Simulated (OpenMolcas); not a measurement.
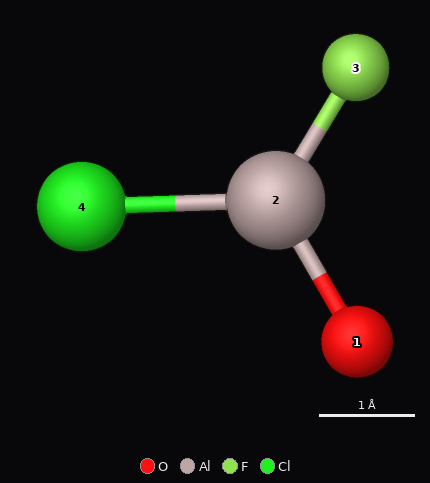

Fig. 1: The input geometry (ball-and-stick view, seen on its broad side; atoms are numbered from 1 in the order of the input). Sticks mark near contacts.

## Excited-state calculation, with input and output: AlClOF (part 1 of 2)

The run: excited-state calculation of AlClOF, multiplicity 2. Method and program: CASPT2/ANO-RCC-VTZP, DKH2 (OpenMolcas 26.06).

The geometry comes from this level: PBE0-D4/def2-TZVP.

**Input file**
```
* AlClFO CASPT2

&gateway
 xbas
 O.ANO-RCC-VTZP
 Al.ANO-RCC-VTZP
 F.ANO-RCC-VTZP
 Cl.ANO-RCC-VTZP
 End of Basis
 zmat
 O1
 Al2 1 1.724203
 F3 2 1.632232 1 118.6296
 Cl4 2 2.063216 3 122.92589 1 -179.99948
 End of ZMAT
 ricd

&seward
 relativistic=R02E00

&rasscf
 fileorb=$CurrDir/step2.RasOrb
 spin=2
 nactel=3 0 0
 inactive=22
 ras2=2
 ciroot=2 2 1
 orblisting=Nothing
 prwf=0.01

&caspt2
 multistate=all
 ipea=0.25
 sig2=0.3
```

Run on 1 thread of Intel Xeon (Granite Rapids), 64 GiB of memory available, shared host.

Command:
```bash
export MOLCAS_MEM=1860
pymolcas step5.input > step5.log
```

**What the program printed**
```
--- Start Module: gateway ---

                                              &GATEWAY

                       available to each process: 1.9 GB of memory, 1 thread

++    Symmetry information:
      ---------------------

                    Character Table for C1

                             E
                    a        1  x, y, xy, Rz, z, xz, Ry, yz, Rx, I
--

++    Basis set information:
      ----------------------

      Basis set label: O.ANO-RCC...4S3P2D1F.

      Electronic valence basis set:
      ------------------
      Associated Effective Charge   8.000000 au
      Associated Actual Charge      8.000000 au
      Nuclear Model: Point charge

      Shell  nPrim  nBasis  Cartesian Spherical Contaminant
         s      14       4        X
         p       9       3        X
         d       4       2                 X
         f       3       1                 X

      Basis set label: AL.ANO-RCC...5S4P2D1F.

      Electronic valence basis set:
      ------------------
      Associated Effective Charge  13.000000 au
      Associated Actual Charge     13.000000 au
      Nuclear Model: Point charge

      Shell  nPrim  nBasis  Cartesian Spherical Contaminant
         s      17       5        X
         p      12       4        X
         d       5       2                 X
         f       3       1                 X

      Basis set label: F.ANO-RCC...4S3P2D1F.

      Electronic valence basis set:
      ------------------
      Associated Effective Charge   9.000000 au
      Associated Actual Charge      9.000000 au
      Nuclear Model: Point charge

      Shell  nPrim  nBasis  Cartesian Spherical Contaminant
         s      14       4        X
         p       9       3        X
         d       4       2                 X
         f       3       1                 X

      Basis set label: CL.ANO-RCC...5S4P2D1F.

      Electronic valence basis set:
      ------------------
      Associated Effective Charge  17.000000 au
      Associated Actual Charge     17.000000 au
      Nuclear Model: Point charge

      Shell  nPrim  nBasis  Cartesian Spherical Contaminant
         s      17       5        X
         p      12       4        X
         d       5       2                 X
         f       4       1                 X
--

++    Molecular structure info:
      -------------------------

                    ************************************************
                    **** Cartesian Coordinates / bohr, angstrom ****
                    ************************************************

     Center  Label                x              y              z                     x              y              z
        1      O1               0.000000       0.000000       0.000000              0.000000       0.000000       0.000000
        2      AL2              0.000000       0.000000       3.258271              0.000000       0.000000       1.724203
        3      F3               2.707350       0.000000       4.736182              1.432668       0.000000       2.506279
        4      CL4             -3.428232       0.000030       5.115353             -1.814142       0.000016       2.706928

                    ***************************************
                    *    InterNuclear Distances / bohr    *
                    ***************************************

               1 O1            2 AL2           3 F3            4 CL4
    1 O1       0.000000
    2 AL2      3.258271        0.000000
    3 F3       5.455379        3.084471        0.000000
    4 CL4      6.157890        3.898913        6.147287        0.000000

                    *******************************************
                    *    InterNuclear Distances / angstrom    *
                    *******************************************

               1 O1            2 AL2           3 F3            4 CL4
    1 O1       0.000000
    2 AL2      1.724203        0.000000
    3 F3       2.886862        1.632232        0.000000
    4 CL4      3.258615        2.063216        3.253004        0.000000
--

            Nuclear Potential Energy            186.70567032 au

--- Stop Module: gateway /rc=_RC_ALL_IS_WELL_ ---
--- Module gateway spent 1 second ---

--- Start Module: seward ---

                                              &SEWARD

                       available to each process: 1.9 GB of memory, 1 thread

               SEWARD will generate:
                  Multipole Moment integrals up to order  2
                  Kinetic Energy integrals
                  Nuclear Attraction integrals (point charge)
                  One-Electron Hamiltonian integrals
                  Velocity integrals
                  Relativistic Douglas-Kroll-Hess integrals:
                    - Parametrization         : EXP
                    - DKH order of Hamiltonian: 2
                    - DKH order of Properties : 0
                         - multipole moment operators
                         - electric potential operators
                         - contact operators
                  Orbital angular momentum around ( -0.7060   0.0000   3.6802 )
                  Velocity quadrupole around ( -0.7060   0.0000   3.6802 )
                  Atomic mean-field integrals
                  RI decomposed two-electron repulsion integrals stored Cholesky style
                   - acCD auxiliary basis
                   - CD Threshold:   1.00E-04

                   Integrals are discarded if absolute value <: 1.00E-14
                   Integral cutoff threshold is set to       <: 1.00E-16

            Nuclear Potential Energy            186.70567032 au

      Basis set specifications :
      Symmetry species         a
      Basis functions          128

--- Stop Module: seward /rc=_RC_ALL_IS_WELL_ ---
--- Module seward spent 3 seconds ---

--- Start Module: rasscf ---

                                              &RASSCF

                       available to each process: 1.9 GB of memory, 1 thread

      Header of the ONEINT file:
      --------------------------

      OrdInt status: non-squared

      Cartesian coordinates in angstrom:
      -----------------------------------------------------
      No.  Label        X            Y            Z
      -----------------------------------------------------
       1   O1         0.00000000   0.00000000   0.00000000
       2   AL2        0.00000000   0.00000000   1.72420300
       3   F3         1.43266806   0.00000000   2.50627941
       4   CL4       -1.81414213   0.00001572   2.70692808
      -----------------------------------------------------
      Nuclear repulsion energy =  186.70567032

++    Wave function specifications:
      -----------------------------

      Number of closed shell electrons          44
      Number of electrons in active shells       3
      Max number of holes in RAS1 space          0
      Max nr of electrons in RAS3 space          0
      Number of inactive orbitals               22
      Number of active orbitals                  2
      Number of secondary orbitals             104
      Spin quantum number                      0.5
      State symmetry                             1
--

++    Orbital specifications:
      -----------------------

      Symmetry species                           1
                                                 a
      Frozen orbitals                            0
      Inactive orbitals                         22
      Active orbitals                            2
      RAS1 orbitals                              0
      RAS2 orbitals                              2
      RAS3 orbitals                              0
      Secondary orbitals                       104
      Deleted orbitals                           0
      Number of basis functions                128
--

++    CI expansion specifications:
      ----------------------------

      Number of CSFs                             2
      Number of determinants                     2
      Number of root(s) required                 2
      Root chosen for geometry opt.              2
      CI roots used                              1     2
      weights                                0.500 0.500
      highest root included in the CI            2
      max. size of the explicit Hamiltonian      2
--

++    Optimization specifications:
      ----------------------------

      RASSCF algorithm: LK RI/DF
      Maximum number of macro iterations       200
      Maximum number of SX iterations          100
      Threshold for RASSCF energy            1.000E-08
      Threshold for max MO rotation          1.000E-01
      Threshold for max BLB element          1.000E-04
      Level shift parameter                  5.000E-01
      Make Quasi-Newton update
--

      The MO-coefficients are taken from the file:
      step2.RasOrb
      Title: RASSCF average (pseudo-natural) orbitals

      Total molecular charge    0.00

      ************************************************************************************************************************
      *                                            Wave function control section                                             *
      ************************************************************************************************************************

                                         RASSCF iterations: Energy and convergence statistics
                                         ----------------------------------------------------

          iter iter root      energy       change     param      element    value   shift minimum  type update hh:mm:ss
 Nr of preliminary CI iterations:   1
        1   1    2    0  -877.94357025    0.00E+00  -3.20E-06   19  49 1  2.06E-06   0.43   0.00    SX    NO    0:00:00
        2   1    2    0  -877.94357025   -6.65E-11  -3.48E-06   21  26 1  1.33E-06   0.43   0.00    SX    NO    0:00:00
        3   1    2    0  -877.94357025   -2.07E-11  -3.79E-06   20  23 1  1.03E-06   0.43   0.00    SX    NO    0:00:00
        4   1    2    0  -877.94357025   -1.16E-11  -4.13E-06   20  23 1  1.12E-06   0.43   0.00    SX    NO    0:00:00
      Convergence after  4 iterations
        5   1    2    0  -877.94357025   -1.01E-11  -4.13E-06   20  23 1  1.22E-06   0.43   0.00    SX    NO    0:00:00

      ************************************************************************************************************************
                                                      Wave function printout:
                       occupation of active orbitals, and spin coupling of open shells (u,d: Spin up or down)
      ************************************************************************************************************************

      Note: transformation to natural orbitals
      has been made, which may change the order of the CSFs.

      printout of CI-coefficients larger than  0.01 for root  1
      energy=    -877.971519
      conf/sym  11     Coeff  Weight
             1  2u   0.99969 0.99937
             2  u2   0.02508 0.00063

      printout of CI-coefficients larger than  0.01 for root  2
      energy=    -877.915621
      conf/sym  11     Coeff  Weight
             1  2u   0.02508 0.00063
             2  u2  -0.99969 0.99937

      Natural orbitals and occupation numbers for root  1
      sym 1:   2.000000   1.000000

      Natural orbitals and occupation numbers for root  2
      sym 1:   1.000000   2.000000

      ************************************************************************************************************************
      *                                                    Final results                                                     *
      ************************************************************************************************************************

++    Final optimization conditions:
      ------------------------------

      Average CI energy                            -877.94357025
      RASSCF energy for state  2                   -877.91562146
      Super-CI energy                                -0.00000000
      RASSCF energy change                           -0.00000000
      Max change in MO coefficients               3.954E-06
      Max non-diagonal density matrix element    -4.128E-06
      Maximum BLB matrix element                  1.218E-06
      (orbital pair  20,  23 in symmetry   1)
      Norm of electronic gradient            8.271E-02
--

      Final state energy(ies):
      ------------------------

::    RASSCF root number  1 Total energy:   -877.97151903
::    RASSCF root number  2 Total energy:   -877.91562146
      Von Neumann Entropy (Root   1) =  0.50000

      Mulliken population analysis for root number:  1
      -----------------------------------------------

++    Molecular charges:
      ------------------

      Mulliken charges per centre
      ---------------------------

                O1      AL2     F3      CL4
      Total    8.3410 12.0773  9.4459 17.1359

      N-E     -0.3410  0.9227 -0.4459 -0.1359

      Total electronic charge=   47.000000

      Total            charge=   -0.000000
--

      Expectation values of various properties for root number:  1
      -----------------------------------------------------------

++    Molecular properties:
      ---------------------

      Charge (e):
                      =   -0.0000
      Dipole Moment (debye):
      Origin of the operator (angstrom)=   -0.3736    0.0000    1.9475
                   X= -3.8671E-01               Y= -2.9553E-05               Z=  5.0179E-01           Total=  6.3351E-01
      Quadrupole Moment (debye*angstrom):
      Origin of the operator (angstrom)=   -0.3736    0.0000    1.9475
                  XX= -3.8331E+01              XY=  1.3475E-05              XZ= -6.1928E-01              YY= -3.0517E+01
                  YZ= -1.6243E-05              ZZ= -4.0457E+01
      In traceless form (debye*angstrom)
                  XX= -2.8440E+00              XY=  2.0212E-05              XZ= -9.2892E-01              YY=  8.8769E+00
                  YZ= -2.4365E-05              ZZ= -6.0328E+00
--

      Mulliken spin population analysis for root number:  1
      ---------------------------------------------------

++    Molecular charges:
      ------------------
```

The OpenMolcas run behind this (4 atoms in its input) took 15 s of wall time on one thread of Intel Xeon 6975P-C (Granite Rapids). The machine was shared with other jobs.
